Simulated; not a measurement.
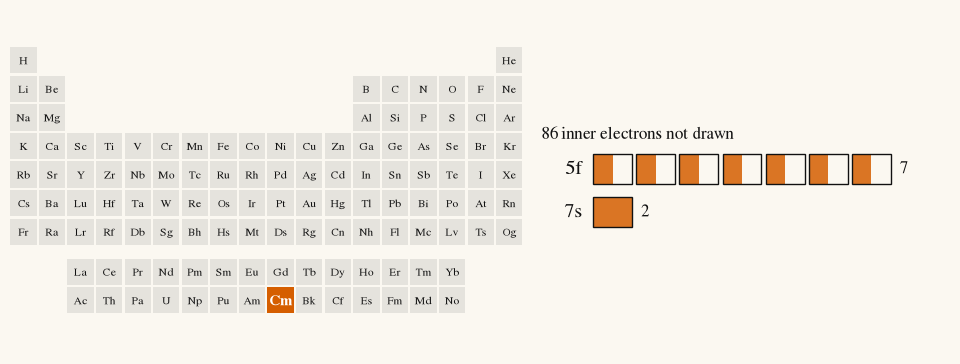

Left, the place of curium in the periodic table; right, the outer shells as the input fills them: a box for each of the 2l + 1 orbitals, shaded by the share of the shell that is filled, with the electron count at the right.

# Atomic calculation, with input and output: Cm⁺

Cm⁺, configuration [Rn] 5f7 7s2. Level asked for: non-relativistic Kohn-Sham, r2SCAN, spin-polarised, spherical densities, point nucleus (a radial solver).

**Outcome**

```tsv
quantity	value
outcome	not converged
total energy	−28397.5158 hartree
kinetic energy	28391.0434 hartree
electron–nucleus energy	−67329.8055 hartree
Hartree energy	11008.5274 hartree
exchange–correlation energy	−467.281000 hartree
SCF iterations	84
hardware	1 thread of Arm Neoverse N1, 69 GiB of memory available, shared host
wall time	1.8 s
```

**Diagnosis**

A numerical setting was moved from its usual value: mixing history nhist = 1, mixing factor beta = 0.05. The run did not meet its convergence test in 84 iterations, so its last values are not results.

**Input file**
```
Z 96
configuration [Rn] 5f7 7s2
relativity non-relativistic
functional r2scan,r2scan
spin polarised
nucleus point
history 1
mixing 0.05
max_iterations 84
```

Energies in input and log are in hartree, lengths in bohr.

The run was one of a batch that the task file lists, launched with:
```bash
python <driver script> task.json out
```

**Output**
```
1s      1   1.0000       -4037.07833539
2s      1   1.0000        -707.81861167
2p      1   3.0000        -685.59651166
3s      1   1.0000        -181.59226596
3p      1   3.0000        -170.64125435
3d      1   5.0000        -150.19838885
4s      1   1.0000         -47.36841330
4p      1   3.0000         -42.20983560
4d      1   5.0000         -32.58948251
4f      1   7.0000         -19.25188823
5s      1   1.0000         -10.82184098
5p      1   3.0000          -8.76514563
5d      1   5.0000          -5.13987802
5f      1   7.0000          -0.94584695
6s      1   1.0000          -1.85271744
6p      1   3.0000          -1.25674813
7s      1   1.0000          -0.34482246
1s      2   1.0000       -4037.07832620
2s      2   1.0000        -707.81724245
2p      2   3.0000        -685.59561224
3s      2   1.0000        -181.52636813
3p      2   3.0000        -170.58205703
3d      2   5.0000        -150.15725762
4s      2   1.0000         -47.35981703
4p      2   3.0000         -42.19797997
4d      2   5.0000         -32.56875654
4f      2   7.0000         -19.20805466
5s      2   1.0000         -10.62270232
5p      2   3.0000          -8.55471539
5d      2   5.0000          -4.91025224
5f      2   0.0000          -1.78361588
6s      2   1.0000          -1.73225402
6p      2   3.0000          -1.16602321
7s      2   1.0000          -0.32892777
Etot -28397.515805817107
Ekin 28391.043378249382
Encl -67329.80553943304
Eh 11008.52735559041
Exc -467.2810002238498
err 0.07644202744501627
it 84
```
